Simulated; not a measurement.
# Black phosphorus under r²SCAN: how the plane-wave cutoff moves the result

A convergence test of the plane-wave cutoff. The geometry was relaxed under r²SCAN beforehand and stays fixed; 9 values are run, from 150 to 800 eV. Wanted are the values from which on the energy stays within 10 and 1 meV/atom, and the pressure within 0.5 GPa, of the last run. Within the series other settings stay, but some runs also write fields, which adds to their time. Spin polarisation is left out.

Program: an electronic-structure code. Level of theory: DFT r²SCAN, plane waves with PAW, scalar-relativistic. These are calculated values, not measurements.

## Step 1: The structure to begin with

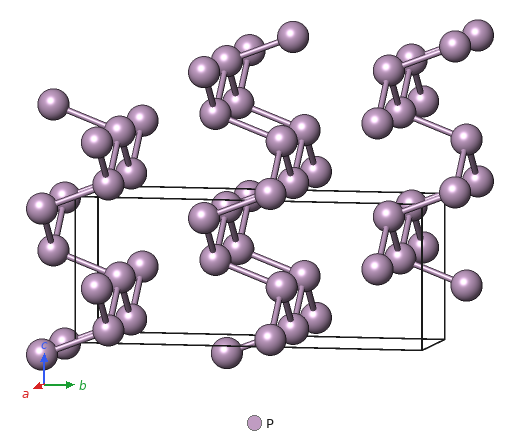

Start, viewed slightly off an axis; phosphorus pink. 1×1×2 conventional cells are drawn; the run uses a primitive one. Any atoms on the faces are drawn again on the opposite ones, and bonded neighbours outside are added.

As a file:

```xyz
4
Lattice="1.6538 -5.4984 0.0000 1.6538 5.4984 0.0000 0.0000 0.0000 4.5469" Properties=species:S:1:pos:R:3 pbc="T T T"
P     1.6538    4.4481    4.1459
P     1.6538   -1.0503    2.6744
P     1.6538   -4.4481    0.4010
P     1.6538    1.0503    1.8725
```

## Step 2: The usual settings first

input.yaml

```yaml
crystal:
  lattice:
    - [1.653834659, -5.4984059606, 0.0]
    - [1.653834659, 5.4984059606, 0.0]
    - [0.0, 0.0, 4.5468944061]
  atoms:
    - { symbol: P, position: [0.0955109276, 0.9044890724, 0.9118095445] }
    - { symbol: P, position: [0.5955109276, 0.4044890724, 0.5881904555] }
    - { symbol: P, position: [0.9044890724, 0.0955109276, 0.0881904555] }
    - { symbol: P, position: [0.4044890724, 0.5955109276, 0.4118095445] }
hamiltonian:
  xc: r2scan
  pseudopotentials:
    kind: paw
    paw:
      P: "pseudopotentials/P.paw"
basis:
  ecutwfc: 500
  fft_grid_basis: typed
kpoints:
  mp_grid: { grid: [9, 9, 7], shift: [0, 0, 0] }
magnetization:
  spin_polarized: false
scf:
  occupations: { method: fermi_dirac, width: 0.05 }
  lower_state_search: "off"
output:
  stress: true
```

On the command line:

```
$ dft run input.yaml --threads 2 --pin off --max-ram 5120MiB --backend cpu --events-out ev --progress --plain --runs-dir out
```

Log, cut to the lines that bear on the results:

```text
Warning: RAYON_NUM_THREADS=2 ignored (pool sized by the plan → 2); use --threads N
[...]
Pseudopotentials: kind: paw
Pseudopotential: P, paw, valence charge 5, recommended cutoff 500 eV (meta_gga), <dir>
Functional definition: r2SCAN
[...]
Crystal: 4 atoms, lattice volume = 82.694 Å³
Basis set: ecut = 500 eV, 2107 PW (Γ), exchange–correlation on 180×180×144 points (64 copies of the dense FFT grid, shifted against one another)
Bands: 14, of which v1, the nominal top of the filled ones, is band 10 counted from 1 (9 counted from 0)
Symmetry: 8 space group operations
Space group: Cmce (ITA 64), of the structure as read, at distance tolerance 4.4e-5 Å
k-points: 100 of 567
[...]
SCF iter   1: F=-3036.648879 eV  HF=-3036.627752 eV  |F-HF|=2.11e-2  |Δ(HF+E_count)|=         —  Δρ=4.62e-3  dr2=2.13e-2  dr2_τ=3.22e-2  ethr=1.77e-3  ⟨swp⟩=7.5  Hψ=10871  notcnv=0
[...]
SCF iter   6: F=-3036.656889 eV  HF=-3036.656889 eV  |F-HF|=2.08e-8  |Δ(HF+E_count)|=   9.40e-7  Δρ=6.83e-6  dr2=2.79e-8  dr2_τ=1.04e-9  ethr=5.00e-10  ⟨swp⟩=4.1  Hψ=6877  notcnv=0
[...]
SCF converged after 6 iterations
Free energy (F): -3036.656889 eV
[...]
E sigma→0 (E₀):  -3036.656833 eV
Entropy (-TS):   -0.000112 eV (-0.028 meV/atom)
Fermi energy:    6.783551 eV
[...]
--- Stress (GPa, compression-positive) ---
       -0.400325       0.000000       0.000000
        0.000000       0.220036       0.000000
        0.000000       0.000000      -0.016259
  P = ⅓ Tr σ = -0.0655 GPa (-0.655 kbar)
```

Run time: 5.8 s. Hardware: 2 threads of Intel Xeon Platinum 8488C (Sapphire Rapids), shared host; peak memory 0.82 GiB.

## Step 3: Run at 150 eV

The run at 150 eV.

Edit input.yaml of step 2 so:

```diff
@@ -17,6 +17,6 @@
 basis:
-  ecutwfc: 500
+  ecutwfc: 150
   fft_grid_basis: typed
 kpoints:
-  mp_grid: { grid: [9, 9, 7], shift: [0, 0, 0] }
+  mp_grid: { grid: [10, 10, 7], shift: [0, 0, 0] }
 magnetization:
@@ -28 +28,5 @@
   stress: true
+  write_density: true
+  write_potential: true
+  elf: true
+  volumetric_format: npy
```

On the command line:

```
$ dft run input.yaml --threads 2 --pin off --max-ram 5120MiB --backend cpu --events-out ev --progress --plain --runs-dir out
```

Log, cut to the lines that bear on the results:

```text
Warning: basis.ecutwfc = 150 eV is below the records' recommended 500 eV, and the density's cutoff is lower with it unless basis.ecutrho_ratio is high enough to keep the records' density cutoff: compare with a run at a higher cutoff
Warning: RAYON_NUM_THREADS=2 ignored (pool sized by the plan → 2); use --threads N
[...]
[... 3 set-up lines as earlier in the session ...]
[...]
Crystal: 4 atoms, lattice volume = 82.694 Å³
Basis set: ecut = 150 eV, 353 PW (Γ), exchange–correlation on 96×96×80 points (64 copies of the dense FFT grid, shifted against one another)
Bands: 14, of which v1, the nominal top of the filled ones, is band 10 counted from 1 (9 counted from 0)
[... 2 set-up lines as earlier in the session ...]
k-points: 124 of 700
[...]
SCF iter   1: F=-3029.941216 eV  HF=-3029.839033 eV  |F-HF|=1.02e-1  |Δ(HF+E_count)|=         —  Δρ=2.27e-2  dr2=2.73e-1  dr2_τ=4.98e-2  ethr=1.77e-3  ⟨swp⟩=6.0  Hψ=11218  notcnv=0
[...]
SCF iter   7: F=-3030.005066 eV  HF=-3030.005066 eV  |F-HF|=1.50e-10  |Δ(HF+E_count)|=   1.10e-7  Δρ=1.42e-6  dr2=1.05e-9  dr2_τ=3.02e-11  ethr=5.00e-10  ⟨swp⟩=9.1  Hψ=12276  notcnv=0
[...]
SCF converged after 7 iterations
Free energy (F): -3030.005066 eV
[...]
E sigma→0 (E₀):  -3030.005047 eV
Entropy (-TS):   -0.000037 eV (-0.009 meV/atom)
Fermi energy:    6.853392 eV
[...]
--- Stress (GPa, compression-positive) ---
        2.573951       0.000000       0.000000
        0.000000       1.836098       0.000000
        0.000000       0.000000       1.269551
  P = ⅓ Tr σ = 1.8932 GPa (18.932 kbar)
--- Band table (eV; the first three rows and the last of 124) ---
  k-point 0: bands = ["-9.4727", "-6.5011", "-3.0460", "-0.4561", "1.5582", "2.2028", "2.2099", "3.7557", "3.8150", "5.4143", "7.4069", "8.1583", "9.0051", "9.4816"]
[...]
```

Run time: 2.2 s. Hardware: 2 threads of Intel Xeon Platinum 8488C (Sapphire Rapids), shared host; peak memory 0.42 GiB.

## Step 4: Run at 200 eV

The run at 200 eV.

Edit input.yaml of step 3 so:

```diff
@@ -17,3 +17,3 @@
 basis:
-  ecutwfc: 150
+  ecutwfc: 200
   fft_grid_basis: typed
```

On the command line:

```
$ dft run input.yaml --threads 2 --pin off --max-ram 5120MiB --backend cpu --events-out ev --progress --plain --runs-dir out
```

Log, cut to the lines that bear on the results:

```text
Warning: basis.ecutwfc = 200 eV is below the records' recommended 500 eV, and the density's cutoff is lower with it unless basis.ecutrho_ratio is high enough to keep the records' density cutoff: compare with a run at a higher cutoff
Warning: RAYON_NUM_THREADS=2 ignored (pool sized by the plan → 2); use --threads N
[...]
[... 3 set-up lines as earlier in the session ...]
[...]
Crystal: 4 atoms, lattice volume = 82.694 Å³
Basis set: ecut = 200 eV, 537 PW (Γ), exchange–correlation on 108×108×96 points (64 copies of the dense FFT grid, shifted against one another)
Bands: 14, of which v1, the nominal top of the filled ones, is band 10 counted from 1 (9 counted from 0)
[... 2 set-up lines as earlier in the session ...]
k-points: 124 of 700
[...]
SCF iter   1: F=-3034.350497 eV  HF=-3034.285032 eV  |F-HF|=6.55e-2  |Δ(HF+E_count)|=         —  Δρ=1.23e-2  dr2=7.91e-2  dr2_τ=3.81e-2  ethr=1.77e-3  ⟨swp⟩=6.2  Hψ=11887  notcnv=0
[...]
SCF iter   7: F=-3034.370704 eV  HF=-3034.370704 eV  |F-HF|=2.24e-9  |Δ(HF+E_count)|=   7.42e-8  Δρ=1.40e-6  dr2=3.37e-9  dr2_τ=4.05e-11  ethr=5.00e-10  ⟨swp⟩=11.5  Hψ=13939  notcnv=0
[...]
SCF converged after 7 iterations
Free energy (F): -3034.370704 eV
[...]
E sigma→0 (E₀):  -3034.370659 eV
Entropy (-TS):   -0.000090 eV (-0.023 meV/atom)
Fermi energy:    6.800584 eV
[...]
--- Stress (GPa, compression-positive) ---
       -0.129468       0.000000       0.000000
        0.000000       0.041778       0.000000
        0.000000       0.000000      -0.062797
  P = ⅓ Tr σ = -0.0502 GPa (-0.502 kbar)
--- Band table (eV; the first three rows and the last of 124) ---
  k-point 0: bands = ["-9.7511", "-6.8768", "-3.4431", "-0.4152", "1.5725", "1.8463", "2.2966", "3.7736", "3.8952", "5.4131", "7.3873", "7.9643", "8.8577", "9.5583"]
[...]
```

Wall time 2.8 s (2 threads of Intel Xeon Platinum 8488C (Sapphire Rapids), shared host); peak memory 0.46 GiB.

## Step 5: Run at 250 eV

The run at 250 eV.

Edit input.yaml of step 4 so:

```diff
@@ -17,3 +17,3 @@
 basis:
-  ecutwfc: 200
+  ecutwfc: 250
   fft_grid_basis: typed
@@ -28,5 +28 @@
   stress: true
-  write_density: true
-  write_potential: true
-  elf: true
-  volumetric_format: npy
```

On the command line:

```
$ dft run input.yaml --threads 2 --pin off --max-ram 5120MiB --backend cpu --events-out ev --progress --plain --runs-dir out
```

Log, cut to the lines that bear on the results:

```text
Warning: basis.ecutwfc = 250 eV is below the records' recommended 500 eV, and the density's cutoff is lower with it unless basis.ecutrho_ratio is high enough to keep the records' density cutoff: compare with a run at a higher cutoff
Warning: RAYON_NUM_THREADS=2 ignored (pool sized by the plan → 2); use --threads N
[...]
[... 3 set-up lines as earlier in the session ...]
[...]
Crystal: 4 atoms, lattice volume = 82.694 Å³
Basis set: ecut = 250 eV, 737 PW (Γ), exchange–correlation on 120×120×96 points (64 copies of the dense FFT grid, shifted against one another)
Bands: 14, of which v1, the nominal top of the filled ones, is band 10 counted from 1 (9 counted from 0)
[... 2 set-up lines as earlier in the session ...]
k-points: 124 of 700
[...]
SCF iter   1: F=-3035.976383 eV  HF=-3035.939886 eV  |F-HF|=3.65e-2  |Δ(HF+E_count)|=         —  Δρ=7.37e-3  dr2=3.54e-2  dr2_τ=3.33e-2  ethr=1.77e-3  ⟨swp⟩=7.0  Hψ=12974  notcnv=0
[...]
SCF iter   6: F=-3035.987183 eV  HF=-3035.987183 eV  |F-HF|=3.30e-8  |Δ(HF+E_count)|=   2.16e-6  Δρ=1.13e-5  dr2=7.22e-8  dr2_τ=2.71e-9  ethr=5.00e-10  ⟨swp⟩=4.0  Hψ=8486  notcnv=0
[...]
SCF converged after 6 iterations
Free energy (F): -3035.987183 eV
[...]
E sigma→0 (E₀):  -3035.987125 eV
Entropy (-TS):   -0.000116 eV (-0.029 meV/atom)
Fermi energy:    6.782328 eV
[...]
--- Stress (GPa, compression-positive) ---
       -0.649243       0.000000       0.000000
        0.000000      -0.059780       0.000000
        0.000000       0.000000      -0.396348
  P = ⅓ Tr σ = -0.3685 GPa (-3.685 kbar)
```

It took 2.6 s on 2 threads of Intel Xeon Platinum 8488C (Sapphire Rapids), shared host; peak memory 0.48 GiB.

## Step 6: Run at 300 eV

The run at 300 eV.

Edit input.yaml of step 5 so:

```diff
@@ -17,3 +17,3 @@
 basis:
-  ecutwfc: 250
+  ecutwfc: 300
   fft_grid_basis: typed
```

On the command line:

```
$ dft run input.yaml --threads 2 --pin off --max-ram 5120MiB --backend cpu --events-out ev --progress --plain --runs-dir out
```

Log, cut to the lines that bear on the results:

```text
Warning: basis.ecutwfc = 300 eV is below the records' recommended 500 eV, and the density's cutoff is lower with it unless basis.ecutrho_ratio is high enough to keep the records' density cutoff: compare with a run at a higher cutoff
Warning: RAYON_NUM_THREADS=2 ignored (pool sized by the plan → 2); use --threads N
[...]
[... 3 set-up lines as earlier in the session ...]
[...]
Crystal: 4 atoms, lattice volume = 82.694 Å³
Basis set: ecut = 300 eV, 979 PW (Γ), exchange–correlation on 144×144×108 points (64 copies of the dense FFT grid, shifted against one another)
Bands: 14, of which v1, the nominal top of the filled ones, is band 10 counted from 1 (9 counted from 0)
[... 2 set-up lines as earlier in the session ...]
k-points: 124 of 700
[...]
SCF iter   1: F=-3036.490570 eV  HF=-3036.464557 eV  |F-HF|=2.60e-2  |Δ(HF+E_count)|=         —  Δρ=5.40e-3  dr2=2.45e-2  dr2_τ=3.18e-2  ethr=1.77e-3  ⟨swp⟩=7.5  Hψ=13301  notcnv=0
[...]
SCF iter   6: F=-3036.499352 eV  HF=-3036.499352 eV  |F-HF|=2.45e-8  |Δ(HF+E_count)|=   9.92e-7  Δρ=7.92e-6  dr2=3.32e-8  dr2_τ=1.18e-9  ethr=5.00e-10  ⟨swp⟩=4.0  Hψ=8331  notcnv=0
[...]
SCF converged after 6 iterations
Free energy (F): -3036.499352 eV
[...]
E sigma→0 (E₀):  -3036.499291 eV
Entropy (-TS):   -0.000120 eV (-0.030 meV/atom)
Fermi energy:    6.776516 eV
[...]
--- Stress (GPa, compression-positive) ---
       -0.490286       0.000000       0.000000
        0.000000       0.198044       0.000000
        0.000000       0.000000      -0.139944
  P = ⅓ Tr σ = -0.1441 GPa (-1.441 kbar)
```

Wall time 3.5 s (2 threads of Intel Xeon Platinum 8488C (Sapphire Rapids), shared host); peak memory 0.54 GiB.

[end of part 1 of 2]
